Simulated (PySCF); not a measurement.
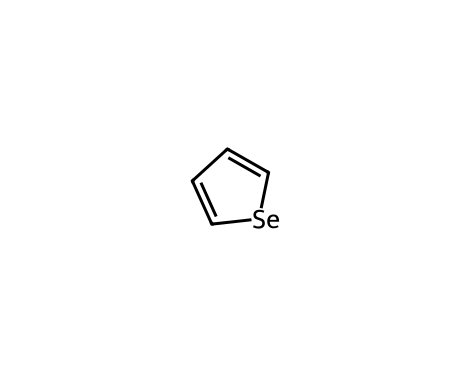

Source: calculation with PySCF.

2D structure.

Write the SMILES.

Answer. c1cc[se]c1

What is the molecular formula?

Answer. C4H4Se.

An optimisation with PBE0-D3(BJ)/def2-SVP gave a structure of which point group?

Answer. C2v.

Run time: the PBE0-D3(BJ)/def2-SVP geometry optimisation behind this (9 atoms in its input) took 18 s on one thread (processor not recorded).
